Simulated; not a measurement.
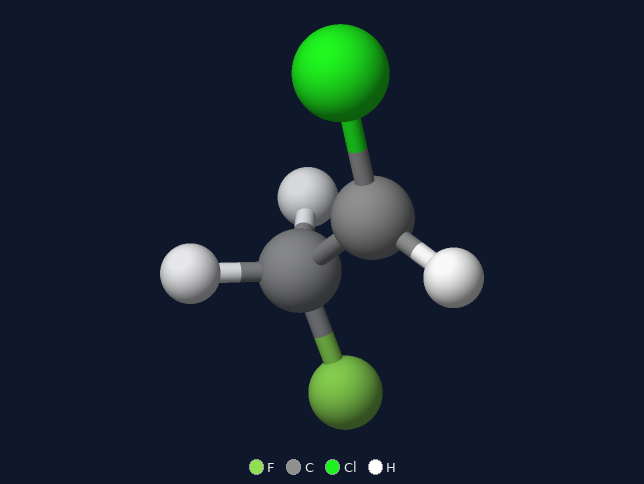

State: charge +1, singlet. Computed geometry: PBE0-D4/def2-TZVP optimisation. No frequency run is at hand to confirm it as a minimum. Level of theory: RKS PBE0-D4/def2-TZVPP.

**Give the HOMO energy (Kohn–Sham orbital) at this level.**

−16.10 eV.

**Estimate the dispersion correction.**

−7.4 kJ/mol.

**What is the HOMO–LUMO gap?**

5.65 eV.

Timing: the PBE0-D4/def2-TZVPP run behind this (7 atoms in its input) took 3 s of wall time on 2 threads of Arm Neoverse V1. The host was shared, so the time is rough. The program was a development build.
